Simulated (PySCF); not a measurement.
# C₄H₁₁BOSi (SMILES C=CCB(C)O[SiH3]): what the fields show

```xyz
18

C    -2.7601    0.5219    0.0690
C    -1.5688    0.3675    0.6192
C    -0.7167   -0.8546    0.4831
B     0.5551   -0.4919   -0.4351
C     0.5816   -0.9246   -1.9639
O     1.5566    0.2047    0.0759
Si    2.3324    1.0270    1.2243
H    -3.2215   -0.2617   -0.5096
H    -3.3276    1.4308    0.1776
H    -1.1276    1.1742    1.1918
H    -0.3755   -1.1541    1.4768
H    -1.3100   -1.6667    0.0638
H    -0.2720   -0.4971   -2.4869
H     1.4838   -0.6046   -2.4781
H     0.4988   -2.0042   -2.0720
H     1.4838    1.2948    2.3904
H     2.7209    2.2745    0.5698
H     3.4581    0.1704    1.5923
```

Geometry: GFN2-xTB.

The calculation used wB97X-D/def2-SVPD, SCF density, gas phase in PySCF 2.14.0.

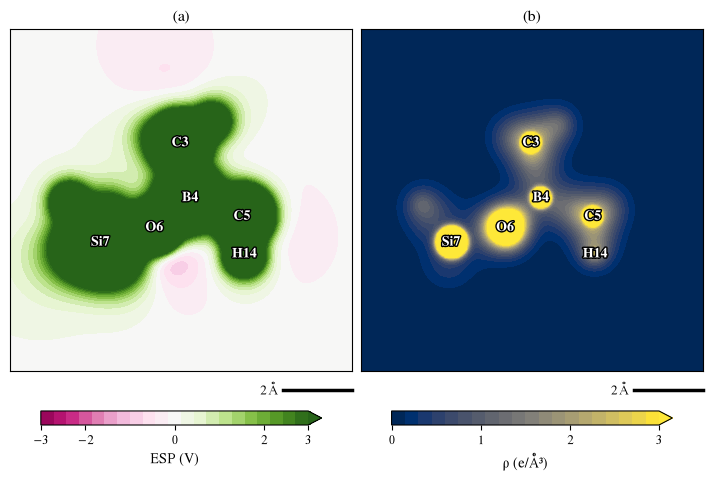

Figure 1. (a) molecular electrostatic potential; (b) electron density on the plane of atoms C3, B4 and O6.

What do the fields say about this system?

Answer.
- The section cuts through C, B, O, Si and H sites.
- B–O (1.32 Å): the density is about 2.2 e/Å³ at the midpoint.
- C–B (1.59 Å): ρ at the midpoint is about 1.4 e/Å³.
- Si–O (1.61 Å): the density is about 1.1 e/Å³ at the midpoint.
- C–H (1.09 Å): the density is about 1.9 e/Å³ at the midpoint.
- In this plane, outside the dense part of the molecule, the potential is most negative (−0.8 V) near O6.

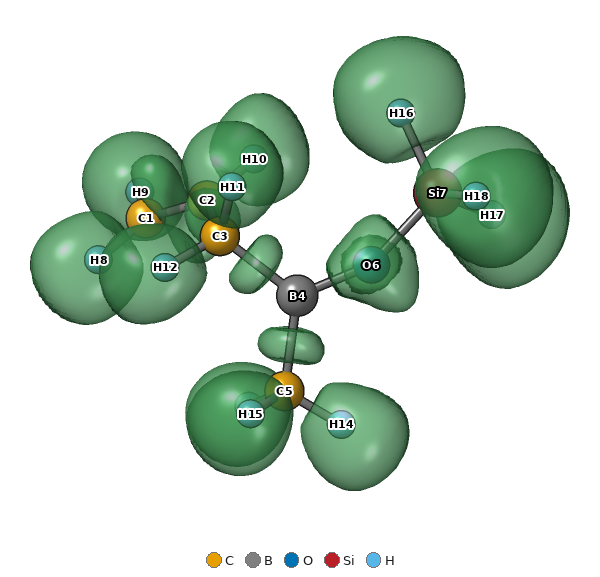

Figure 2. Isosurface of the electron localisation function at 0.8 (green), seen at a tilt. Core shells and regions of very low density are left out.

What do the ELF domains correspond to?

Answer. The ELF exceeds this value in two regions between bonded B–C atoms (shared pairs), two regions between bonded C–C atoms (shared pairs), eleven regions around hydrogen nuclei and one region on O in which the atom's valence shell and bonds are merged.


C–C (1.32 Å): the ELF peaks at about 0.95 between the atoms; a multiple bond. B–O (1.32 Å): the ELF peaks at about 0.90 between the atoms (a polar covalent bond).

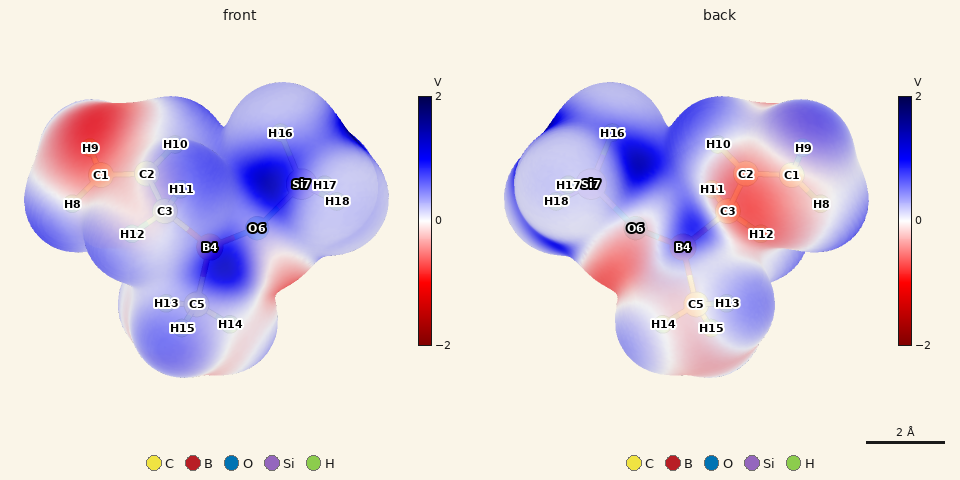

Figure 3. The molecular electrostatic potential painted on the density surface at 0.002 e/bohr³, seen from the front and from behind; red is negative and blue positive.

Which sites attract a positive test charge, and which a negative one?

Answer. A positive charge is drawn to the negative regions and a negative charge to the positive ones. The most negative region (about −0.8 V) lies over the π face of C1 and C2, the most positive (about +1.8 V) over Si7.

What dipole moment does the calculation give?

Answer. Its dipole moment is 0.76 D.

Time and hardware: the TDDFT wB97X-D/def2-SVPD run behind this (18 atoms in its input) took 1.9 min of wall time on one thread of Arm Neoverse N1, with a peak memory of 0.99 GiB. The host was shared with other jobs, which can slow a run.
